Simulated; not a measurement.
# Single-point calculation, with input and output: LaCo₂B₂

System: LaCo₂B₂ (I4/mmm, 5 atoms in the cell).
Method: DFT PBEsol, scalar-relativistic, plane waves, PAW, spin-polarised.

The structure was built on a prototype by a generator; it need not be a known phase. Figures and captions count atoms from 1; the log counts them from 0 in places.

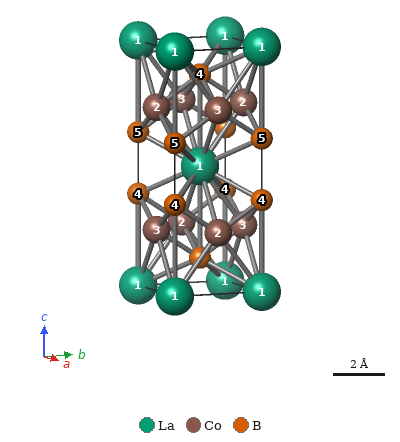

**Figure 1.** The structure as given in the input (ball-and-stick view of the cell 2 times as large as that of the calculation, set on its symmetry axes, seen slightly off an axis; atoms are numbered from 1 in the order of the input). An atom can appear more than once, as a periodic image.

**Input file**
```yaml
crystal:
  lattice:
    - [-1.86178365, 1.86178365, 4.87566115]
    - [1.86178365, -1.86178365, 4.87566115]
    - [1.86178365, 1.86178365, -4.87566115]
  atoms:
    - { symbol: La, position: [0.0, 0.0, 0.0] }
    - { symbol: Co, position: [0.75, 0.25, 0.5], spin: 1.5 }
    - { symbol: Co, position: [0.25, 0.75, 0.5], spin: 1.5 }
    - { symbol: B, position: [0.374, 0.374, 0.0] }
    - { symbol: B, position: [0.626, 0.626, 0.0] }
basis:
  ecutwfc: 420
kpoints:
  mp_grid: { grid: [6, 6, 6] }
hamiltonian:
  xc: pbesol
scf:
  occupations: { method: gaussian, width: 0.1 }
  lower_state_search: "off"
output:
  forces: true
  stress: true
  eigenvalues: true
  populations: true
magnetization:
  spin_polarized: true
```

Machine: 8 threads of Intel Xeon (Granite Rapids), 32 GiB of memory available, shared host.

Launch command:
```bash
dft run input.yaml --threads 8 --pin off --max-ram 14336MiB --backend cpu --events-out ev --progress --plain --runs-dir out
```

**Log**
```
basis.fft_grid_basis auto: the FFT boxes are laid along the combinations [[1, 0, 1], [0, 1, 1], [0, 0, 1]] of the cell's own vectors, 3.724, 3.724 and 5.541 Å long. The dense box has 25×25×40 points. Along the cell's own vectors, as sized, it would have 40×40×40, 2.56 times as many. Of the 16 symmetry operations that the crystal satisfies within crystal.symmetry.tolerance (time reversal apart; of a slab, those that keep its plane) the dense box along the cell's own vectors carries 16, and the one as laid loses 12 of those. basis.fft_grid_basis: typed keeps the cell's own vectors: state it where this run's energies or levels are differenced outside the engine with another run's, or held beside a run that keeps those vectors.
La: projections on atomic orbitals take those of the free atom [Kr 4d10] 4f0 5s2 5p6 5d1 6s2, of charge +0.00 (hamiltonian.pseudopotentials.projection_atoms); the dataset's partial waves leave at most 1.9e-5 of an orbital's norm unspanned inside its sphere
Engine: dft, x86_64-unknown-linux-gnu
Pseudopotentials: kind: paw
Pseudopotential: La, paw, valence charge 11, recommended cutoff 420 eV (normal), La.paw
Pseudopotential: Co, paw, valence charge 17, recommended cutoff 420 eV (normal), Co.paw
Pseudopotential: B, paw, valence charge 3, recommended cutoff 420 eV (normal), B.paw
Functional definition: PBEsol
  exchange = pbesol_x
  correlation = pbesol_c
Crystal: 5 atoms, lattice volume = 67.601 Å³
Basis set: ecut = 420 eV, 1333 PW (Γ), FFT grids on a1+a3, a2+a3, a3, exchange–correlation on 50×50×80 points (8 copies of the dense FFT grid, shifted against one another)
Bands: 33, of which v1, the nominal top of the filled ones, is band 26 counted from 1 (25 counted from 0)
Symmetry: 16 space group operations
Space group: I4/mmm (ITA 139), of the structure as read, at distance tolerance 4.1e-5 Å
Magnetic group: BNS 139.531 (UNI 1191), of the structure as read, at distance tolerance 4.1e-5 Å
k-points: 30 of 216
Non-local potential: La, projectors of the file, l = 0: 3, l = 1: 2, l = 2: 2, l = 3: 3
Non-local potential: Co, projectors of the file, l = 0: 3, l = 1: 2, l = 2: 3, l = 3: 1
Non-local potential: B, projectors of the file, l = 0: 2, l = 1: 2, l = 2: 1
PAW form: soft (Blöchl's): semilocal exchange-correlation on the pseudo side does not see the compensation charge
PAW frozen core: La, regenerated for the run's functional, and the local potential with it (the file was generated under x = pbe(κ = 0.804, μ = 0.2195149727645171), c = pbe(β = 0.06672455060314922))
PAW frozen core: Co, regenerated for the run's functional, and the local potential with it (the file was generated under x = pbe(κ = 0.804, μ = 0.2195149727645171), c = pbe(β = 0.06672455060314922))
PAW frozen core: B, regenerated for the run's functional, and the local potential with it (the file was generated under x = pbe(κ = 0.804, μ = 0.2195149727645171), c = pbe(β = 0.06672455060314922))
PAW one-centre angular grid: La, 590 points (default); XC on 64 Gauss nodes
PAW one-centre angular grid: Co, 590 points (default); XC on 64 Gauss nodes
PAW one-centre angular grid: B, 110 points (default); XC on 64 Gauss nodes
Initial density: superposition of atomic densities (chi_scale 0.1, normalization cell, long waves kept (reshape's long-wave potential 0.00 eV rms))
Starting moments: Σ|m| = 3 μB on 2 of 5 sites
Initial wavefunctions: pseudopotential atomic-orbital guess
Functional: x = pbesol(κ = 0.804, μ = 0.12345679012345678), c = pbesol(β = 0.046)
SCF iter   1: F=—  HF=-16657.626584 eV  |F-HF|=—  |Δ(HF+E_count)|=         —  Δρ=1.67e-1 (↑1.67e-1 ↓1.65e-1)  dr2=6.43e1  dr2_m=9.87e-2  M=2.580 μB ∫|m|=2.935 μB  β_m=0.30  ethr=3.10e-3  ⟨swp⟩=3.5  Hψ=7565  notcnv=0
preconditioner: auto → Kerker (q_TF=auto, 2.603 Å⁻¹)  [metal: Δε(μ)=0.007 eV  Ē_g=7.080 eV  σ=0.100 eV  W_gap=0.04  n_scr=24 (ndim 8)  ℏωp=25.9 eV  f_vac=0.000  D(μ)=5.46/eV (n_scr^D=60)]
spin=Collinear: Kerker preconditioning applied to the charge; magnetization (m = ρ↑ − ρ↓) channel mixes plain (no charge-response kernel on spin).
SCF iter   2: F=—  HF=-16656.516479 eV  |F-HF|=—  |Δ(HF+E_count)|=    1.11e0  Δρ=2.15e-1 (↑7.55e-2 ↓2.15e-1)  dr2=4.06e1  dr2_m=3.37e0  M=0.614 μB ∫|m|=1.082 μB  β_m=0.30  ethr=3.10e-3  ⟨swp⟩=4.0  Hψ=5604  notcnv=0  defer=110
SCF iter   3: F=—  HF=-16653.421991 eV  |F-HF|=—  |Δ(HF+E_count)|=    3.09e0  Δρ=4.32e-2 (↑4.32e-2 ↓2.94e-2)  dr2=3.85e-1  dr2_m=7.38e-1  M=0.932 μB ∫|m|=1.576 μB  β_m=0.30  ethr=3.10e-3  ⟨swp⟩=3.1  Hψ=4555  notcnv=0  defer=147
SCF iter   4: F=—  HF=-16653.441475 eV  |F-HF|=—  |Δ(HF+E_count)|=   1.95e-2  Δρ=3.97e-2 (↑2.94e-2 ↓3.97e-2)  dr2=1.96e-1  dr2_m=7.07e-1  M=0.690 μB ∫|m|=1.375 μB  β_m=0.30  ethr=7.54e-4  ⟨swp⟩=2.4  Hψ=2836  notcnv=0  defer=123
SCF iter   5: F=—  HF=-16653.527757 eV  |F-HF|=—  |Δ(HF+E_count)|=   8.63e-2  Δρ=3.24e-2 (↑2.68e-2 ↓3.24e-2)  dr2=5.60e-2  dr2_m=5.38e-1  M=0.575 μB ∫|m|=1.242 μB  β_m=0.30  ethr=3.83e-4  ⟨swp⟩=3.0  Hψ=3571  notcnv=0  defer=123
SCF iter   6: F=—  HF=-16653.563894 eV  |F-HF|=—  |Δ(HF+E_count)|=   3.61e-2  Δρ=3.26e-2 (↑2.02e-2 ↓3.26e-2)  dr2=1.18e-1  dr2_m=4.29e-1  M=0.464 μB ∫|m|=1.105 μB  β_m=0.30  ethr=1.10e-4  ⟨swp⟩=2.1  Hψ=3431  notcnv=0  defer=123
SCF iter   7: F=—  HF=-16653.581180 eV  |F-HF|=—  |Δ(HF+E_count)|=   1.73e-2  Δρ=2.40e-2 (↑2.40e-2 ↓2.00e-2)  dr2=7.27e-3  dr2_m=3.00e-1  M=0.416 μB ∫|m|=1.007 μB  β_m=0.30  ethr=1.10e-4  ⟨swp⟩=2.1  Hψ=2674  notcnv=0  defer=123
SCF iter   8: F=—  HF=-16653.603223 eV  |F-HF|=—  |Δ(HF+E_count)|=   2.20e-2  Δρ=2.17e-2 (↑2.17e-2 ↓1.75e-2)  dr2=9.16e-3  dr2_m=2.38e-1  M=0.346 μB ∫|m|=0.898 μB  β_m=0.30  ethr=1.43e-5  ⟨swp⟩=2.0  Hψ=3375  notcnv=0  defer=121
SCF iter   9: F=—  HF=-16653.619251 eV  |F-HF|=—  |Δ(HF+E_count)|=   1.60e-2  Δρ=1.88e-2 (↑1.88e-2 ↓1.60e-2)  dr2=4.32e-3  dr2_m=1.87e-1  M=0.289 μB ∫|m|=0.800 μB  β_m=0.30  ethr=1.43e-5  ⟨swp⟩=1.9  Hψ=2453  notcnv=0  defer=121
SCF iter  10: F=—  HF=-16653.630725 eV  |F-HF|=—  |Δ(HF+E_count)|=   1.15e-2  Δρ=1.53e-2 (↑1.53e-2 ↓1.53e-2)  dr2=9.45e-5  dr2_m=1.45e-1  M=0.244 μB ∫|m|=0.711 μB  β_m=0.30  ethr=8.47e-6  ⟨swp⟩=2.1  Hψ=2745  notcnv=0  defer=116
Mixer restart at iter 10: flushing history
spin-set hold released at iteration 10 (site moments contracting): the magnetisation degrees of freedom join the quasi-Newton model from the next iteration; the mixer history was flushed
SCF iter  11: F=—  HF=-16653.639802 eV  |F-HF|=—  |Δ(HF+E_count)|=   9.08e-3  Δρ=1.38e-2 (↑1.30e-2 ↓1.38e-2)  dr2=6.96e-4  dr2_m=1.11e-1  M=0.211 μB ∫|m|=0.633 μB  β_m=0.32  ethr=1.85e-7  ⟨swp⟩=2.2  Hψ=3496  notcnv=0  defer=116
SCF iter  12: F=—  HF=-16653.664829 eV  |F-HF|=—  |Δ(HF+E_count)|=   2.50e-2  Δρ=1.14e-2 (↑1.14e-2 ↓1.24e-3)  dr2=5.47e-2  dr2_m=2.39e-2  M=0.132 μB ∫|m|=0.378 μB  β_m=0.40  ethr=1.85e-7  ⟨swp⟩=3.3  Hψ=4654  notcnv=0  defer=116
SCF iter  13: F=—  HF=-16653.668727 eV  |F-HF|=—  |Δ(HF+E_count)|=   3.90e-3  Δρ=1.18e-3 (↑1.18e-3 ↓8.51e-4)  dr2=1.05e-4  dr2_m=5.87e-4  M=0.005 μB ∫|m|=0.092 μB  β_m=0.52  ethr=1.85e-7  ⟨swp⟩=3.1  Hψ=4669  notcnv=0  defer=125
SCF iter  14: F=—  HF=-16653.669397 eV  |F-HF|=—  |Δ(HF+E_count)|=   6.70e-4  Δρ=7.52e-4 (↑7.52e-4 ↓5.00e-4)  dr2=6.90e-5  dr2_m=2.23e-4  M=0.003 μB ∫|m|=0.059 μB  β_m=0.76  ethr=1.85e-7  ⟨swp⟩=2.0  Hψ=2786  notcnv=0  defer=126
SCF iter  15: F=—  HF=-16653.669844 eV  |F-HF|=—  |Δ(HF+E_count)|=   4.47e-4  Δρ=3.74e-4 (↑3.74e-4 ↓2.67e-4)  dr2=2.22e-4  dr2_m=4.24e-6  M=0.001 μB ∫|m|=0.009 μB  β_m=0.73  ethr=1.35e-7  ⟨swp⟩=2.0  Hψ=3124  notcnv=0  defer=127
SCF iter  16: F=—  HF=-16653.669835 eV  |F-HF|=—  |Δ(HF+E_count)|=   8.19e-6  Δρ=4.14e-5 (↑3.04e-5 ↓4.14e-5)  dr2=4.11e-7  dr2_m=6.94e-7  M=-0.001 μB ∫|m|=0.001 μB  β_m=0.78  ethr=1.35e-7  ⟨swp⟩=1.5  Hψ=2299  notcnv=0  defer=127
SCF iter  17: F=—  HF=-16653.669838 eV  |F-HF|=—  |Δ(HF+E_count)|=   2.20e-6  Δρ=6.80e-5 (↑6.03e-5 ↓6.80e-5)  dr2=8.64e-6  dr2_m=4.80e-8  M=-0.000 μB ∫|m|=0.001 μB  β_m=0.78  ethr=8.07e-10  ⟨swp⟩=3.0  Hψ=3494  notcnv=0  defer=127
SCF iter  18: F=—  HF=-16653.669837 eV  |F-HF|=—  |Δ(HF+E_count)|=   4.22e-7  Δρ=2.30e-5 (↑2.30e-5 ↓4.01e-6)  dr2=2.38e-7  dr2_m=9.93e-8  M=0.000 μB ∫|m|=0.001 μB  β_m=0.87  ethr=8.07e-10  ⟨swp⟩=2.0  Hψ=3378  notcnv=0  defer=127
iter 19 did not close the SCF: its close was put off for a magnetic moment that had not settled (scf_convergence_deferred on its scf_iter line)
SCF iter  19: F=-16653.669837 eV  HF=-16653.669837 eV  |F-HF|=2.88e-8  |Δ(HF+E_count)|=   2.24e-8  Δρ=5.77e-6 (↑5.77e-6 ↓2.10e-6)  dr2=3.57e-8  dr2_m=2.35e-9  M=0.000 μB ∫|m|=0.000 μB  β_m=0.94  ethr=1.96e-10  ⟨swp⟩=10.7  Hψ=7793  notcnv=0
SCF iter  20: F=-16653.669837 eV  HF=-16653.669837 eV  |F-HF|=5.68e-10  |Δ(HF+E_count)|=  9.82e-10  Δρ=5.59e-7 (↑5.59e-7 ↓4.92e-7)  dr2=5.92e-10  dr2_m=3.55e-12  M=0.000 μB ∫|m|=0.000 μB  ethr=7.00e-11  ⟨swp⟩=2.4  Hψ=5253  notcnv=0
WARN: the starting moments were not kept: the SCF closed with an absolute magnetisation of 2.9e-6 μB, where they sum to 3 μB in size (2 sites). That is at most 0.1 of that sum. Measured as dr2_m measures the in/out step, that magnetisation stands 4.5e-12 eV from none, at or under the dr2_threshold of 1.0e-7 eV: it is no larger than a step whose dr2_m would equal this threshold. The system may hold no moment; this SCF shows only that its start led to no more than that. To try another start: raise the starting moments (crystal.atoms[].spin, magnetization.per_species, magnetization.initial_magnetization, or on a non-collinear deck that types none of these the spinor_matrix: blocks that start its atoms; where the total moment is fixed, keep their sum and leave initial_magnetization as it is; typed ones take the place of any that the run laid by itself, positive ones on a crystal's lanthanoids without a Hubbard term where scf.initial_density.shell_occupations: [] is typed) or, if the notice of its spin-set hold's release reads "site moments contracting" or "site moments show no strong build", lengthen the hold (scf.mixing.spin_hold: { on: { confirm: 4 } }). Each may lead to a state that holds a moment. A second SCF, from the converged charge density, with the starting moments and any scf.initial_density.shell_occupations laid on it anew, would have followed, and was not run: the deck does not ask for one (magnetization.retry_lost_moments is false, the default). To let it run, set magnetization.retry_lost_moments: true and run the deck again, where that key's refused combinations let it; where memory then withholds it, that run's warning says so.
SCF 1 converged in 20 iterations: F = -16653.669837 eV  dr2 = 5.92e-10
  greatest PAW one-centre occupation: 1.000 electrons in one spin orbital (limit 2), on the Co atom at site 2 (counted from 0), in its partial waves of l = 0
```

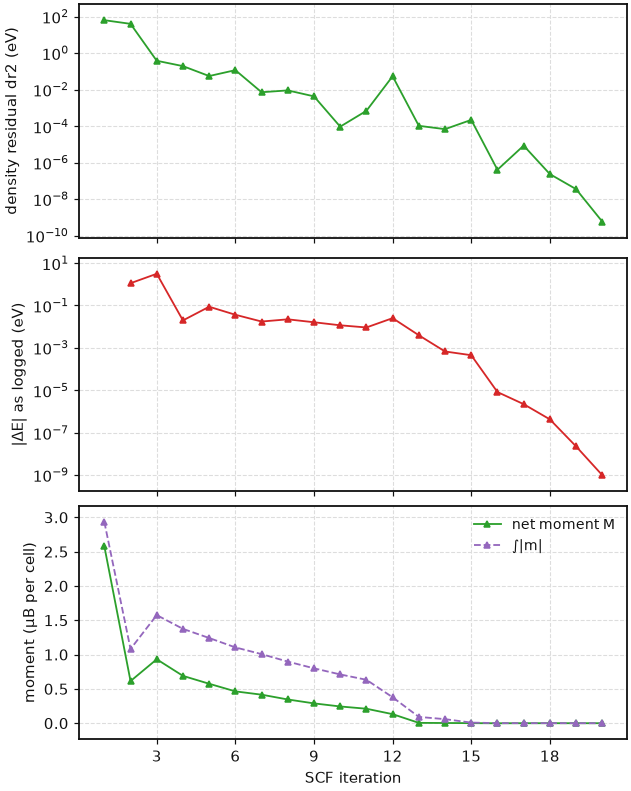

**Figure 2.** Convergence of the self-consistent field: density residual dr2, size of the energy change and magnetic moment against the SCF iteration. The residual falls unevenly and jumps up by a factor of two or more 5 times on the way down. The net moment goes from 2.6 to 0.0 μB per cell, and ∫|m| falls to zero.

```
SCF converged after 20 iterations
Magnetization: 0.0000 μB (25.5000 up, 25.5000 down)
Absolute magnetization: 0.0000 μB (∫|ρ↑−ρ↓|, with the PAW one-centre terms)
Spin contamination: 0.0000 ħ² per cell (⟨S²⟩ above its minimum at these occupations)
Per-site moments (μB) at R_I (Å): [(-8.628085590609249e-8, 1.198530683183835), (8.98425592367766e-7, 0.9157421823619063), (8.984255923015765e-7, 0.9157421823619063), (-1.1692005962147069e-7, 0.9157421823619063), (-1.1692005977795518e-7, 0.9157421823619063)]
Free energy (F): -16653.669837 eV
Harris-Foulkes:  -16653.669837 eV  (|F-HF|=5.68e-10)
Internal energy: -16653.657890 eV  (E = F + TS)
E sigma→0 (E₀):  -16653.663864 eV
Entropy (-TS):   -0.011947 eV (-2.389 meV/atom)
Fermi energy:    13.523906 eV
--- Per-component energies (eV) ---
  E_band       = -601.907077
  E_kinetic    = 1186.490767
  E_local      = -8323.441049  (includes V_loc(G=0)·N_el)
  E_nonlocal   = 1029.946389
  E_hartree    = 3587.903457
  E_xc         = -515.166698
  E_vxc        = -629.059597  (∫ρ·V_xc dr)
  E_paw        = -8442.788502  (= ΣΔE_a)
  E_vpaw       = -1041.653494  (= ΣTr[D̂ρ^β])
  E_aug_tail   = 0.000146  (compensation charges beyond the density's cutoff)
  E_ewald      = -5177.178170
  E_core_change = 0.575770  (= ΣΔE_core)
  E_smearing   = -0.011947  (= −TS)
  E_closure    = -0.000000  (closes the sum)
  Σ components = -16653.669837   (vs F -16653.669837, Δ=0.00e0)
--- Forces (eV/Å), atoms counted from 1 ---
  atom   1  La     0.00000000     0.00000000     0.00000000
  atom   2  Co    -0.00000000     0.00000000    -0.00000000
  atom   3  Co     0.00000000     0.00000000     0.00000000
  atom   4  B      0.00000000     0.00000000    -2.34617145
  atom   5  B     -0.00000000    -0.00000000     2.34617145
  max |Σ_I F_I| component: 8.88e-16 eV/Å
--- Stress (GPa, compression-positive) ---
      -17.091562       0.000000       0.000000
       -0.000000     -17.091562       0.000000
        0.000000       0.000000     -19.119164
  P = ⅓ Tr σ = -17.7674 GPa (-177.674 kbar)
--- Band table (eV; the first three rows and the last of 60) ---
  k-point 0 ↑: bands = ["-80.7603", "-80.7427", "-44.2382", "-44.2382", "-44.1509", "-44.1509", "-44.1216", "-44.1026", "-17.9779", "-1.9160", "-1.4901", "-1.4901", "4.5430", "8.0888", "8.8468", "11.0444", "11.0444", "11.1605", "12.3175", "12.3175", "12.4184", "12.5841", "12.9015", "13.3010", "13.3010", "13.3895", "13.4680", "14.0036", "15.7932", "15.7932", "16.5911", "16.9100", "16.9343"]
  k-point 1 ↑: bands = ["-80.7581", "-80.7449", "-44.2408", "-44.2144", "-44.1755", "-44.1489", "-44.1192", "-44.1049", "-17.9358", "-1.8483", "-1.8003", "-1.7031", "5.2858", "7.9613", "9.4525", "10.4396", "11.0468", "11.3038", "11.4276", "11.7664", "12.6641", "12.7814", "12.8461", "12.9727", "13.1728", "13.7694", "13.8700", "14.3645", "14.7178", "16.1943", "16.8399", "16.9206", "17.0067"]
  k-point 2 ↑: bands = ["-80.7537", "-80.7493", "-44.2462", "-44.2244", "-44.1667", "-44.1448", "-44.1143", "-44.1096", "-17.8523", "-2.2015", "-2.0969", "-1.7168", "6.3370", "7.9373", "9.1786", "9.5425", "11.1919", "11.6918", "11.7482", "11.9282", "12.1450", "12.3078", "12.5432", "12.8392", "13.0387", "13.3327", "14.4284", "14.4955", "14.8464", "16.5002", "16.6276", "16.6984", "16.8443"]
  k-point 29 ↓: bands = ["-80.7603", "-80.7427", "-44.2382", "-44.2382", "-44.1509", "-44.1509", "-44.1217", "-44.1026", "-17.9729", "-2.1165", "-1.4858", "-1.4858", "6.1538", "6.1919", "9.9112", "10.6327", "10.6327", "11.1717", "11.5178", "11.6406", "12.2309", "12.2309", "13.4668", "14.0035", "14.0959", "14.1398", "14.1398", "15.0035", "16.2035", "16.2774", "16.6777", "16.6777", "16.9552"]
--- Löwdin populations: 5 sites ---
  site symbol       q [e]    m [muB]
     0     La     10.8259    -0.0000
     1     Co     16.3577     0.0000
     2     Co     16.3577     0.0000
     3      B      3.6039    -0.0000
     4      B      3.6039    -0.0000
  spilling = 0.004919 (of n_electrons = 51.000000)
```

**File populations.tsv**
```
# site	symbol	l	j	q_up	q_dn
# orbitals = lowdin
# n_electrons = 51.000000
# spilling = 0.004919
# projection_atom_La: [Kr 4d10] 4f0 5s2 5p6 5d1 6s2
0	La	0_5S	-	0.953811	0.953811
0	La	0_6S	-	0.239008	0.239008
0	La	1_5P	-	2.955824	2.955824
0	La	2_5D	-	1.137284	1.137285
0	La	3_4F	-	0.127011	0.127011
1	Co	0_3S	-	0.985868	0.985868
1	Co	0_4S	-	0.265375	0.265375
1	Co	1_3P	-	2.995457	2.995457
1	Co	2_3D	-	3.932167	3.932166
2	Co	0_3S	-	0.985868	0.985868
2	Co	0_4S	-	0.265375	0.265375
2	Co	1_3P	-	2.995457	2.995457
2	Co	2_3D	-	3.932167	3.932166
3	B	0_2S	-	0.562470	0.562470
3	B	1_2P	-	1.239482	1.239482
4	B	0_2S	-	0.562470	0.562470
4	B	1_2P	-	1.239482	1.239482
```

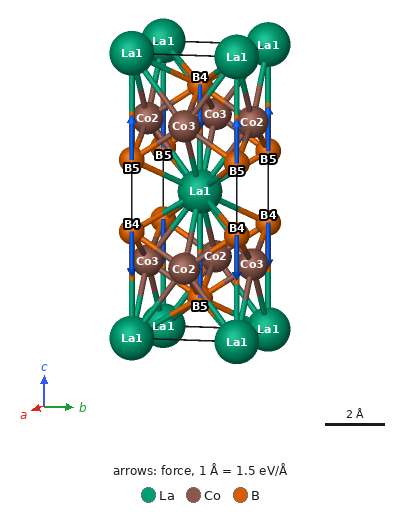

**Figure 3.** Forces on the atoms as blue arrows (ball-and-stick view of the cell 2 times as large as that of the calculation, set on its symmetry axes, seen slightly off an axis; atoms are numbered from 1 in the order of the input). The largest act on B4, B5 (2.35 eV/Å). The geometry is not a stationary point of this energy.

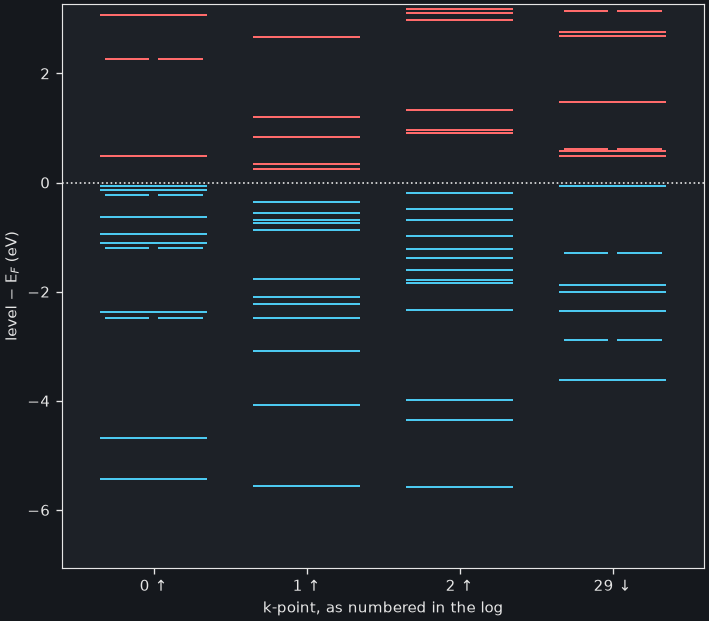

**Figure 4.** Kohn–Sham levels near the Fermi level (dotted) at the few k-points that the log prints; levels within 0.02 eV of each other stand side by side. The system is metallic on the full mesh.

**Key numbers**

```json
{"quantity": "outcome", "value": "converged"}
{"quantity": "space group (tolerance 0.01 Å)", "value": "I4/mmm (139)"}
{"quantity": "electrons treated", "value": "51"}
{"quantity": "free energy", "value": "−16653.6698 eV"}
{"quantity": "Fermi energy", "value": "13.524 eV"}
{"quantity": "gap on the k-point mesh", "value": "none (metallic)"}
{"quantity": "net moment of the cell", "value": "0.00 μB"}
{"quantity": "integrated absolute moment", "value": "0.00 μB"}
{"quantity": "pressure", "value": "−17.77 GPa"}
{"quantity": "largest force (length of the vector)", "value": "2.346 eV/Å"}
{"quantity": "wall time", "value": "1.8 s (CPU time 9.9 s)"}
{"quantity": "peak memory", "value": "0.61 GiB"}
```

The electronic state found may not be the lowest one. Warnings of the run: some starting moments were not kept. The cell is under a tension of 17.8 GPa at this level, so it is not at its equilibrium volume.
